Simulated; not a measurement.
```sh
dft run in.yaml --threads 2 --pin off --events-out ev --progress --plain --max-ram 4352MiB
```

```yaml
crystal:
  periodic: [false, false, false]
  atoms:
    - {symbol: C, position_ang: [-0.856271, -0.949783, -0.151179]}
    - {symbol: Si, position_ang: [0.369199, 0.157815, 0.103298]}
    - {symbol: F, position_ang: [0.644815, 1.790268, -0.048207]}
    - {symbol: H, position_ang: [-1.858931, -0.733876, -0.528726]}
    - {symbol: H, position_ang: [1.701178, -0.264424, 0.624815]}
basis:
  gaussian: {orbitals: "def2-TZVPPD.json"}
total_charge: -1
correlation: {method: ccsd_t}
```

What structure does this define?

The species is CH2FSi(-). Its SMILES string is `[H]/[C-]=[SiH]\F`. Among its groups: Si–H bond. The point group is Cs. All atoms lie on one plane. Coordination: 1 C bent; 1 Si trigonal planar.

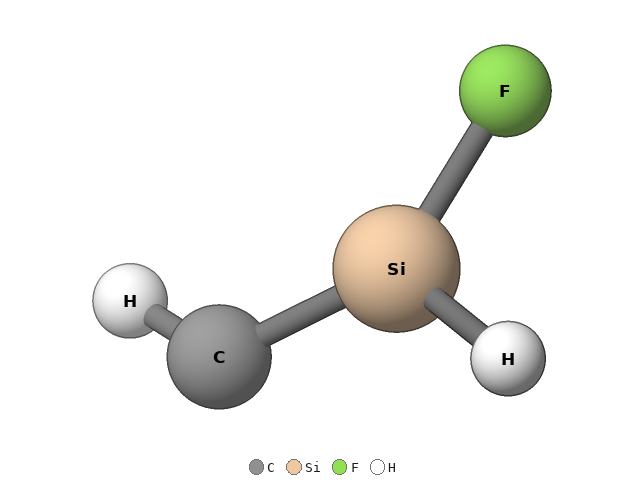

Cost: the CCSD(T)/def2-TZVPPD run behind this (5 atoms in its input) took 23 s (wall time) on 2 threads of Arm Neoverse V1. The host was shared, so the time is rough. The program was a development build.
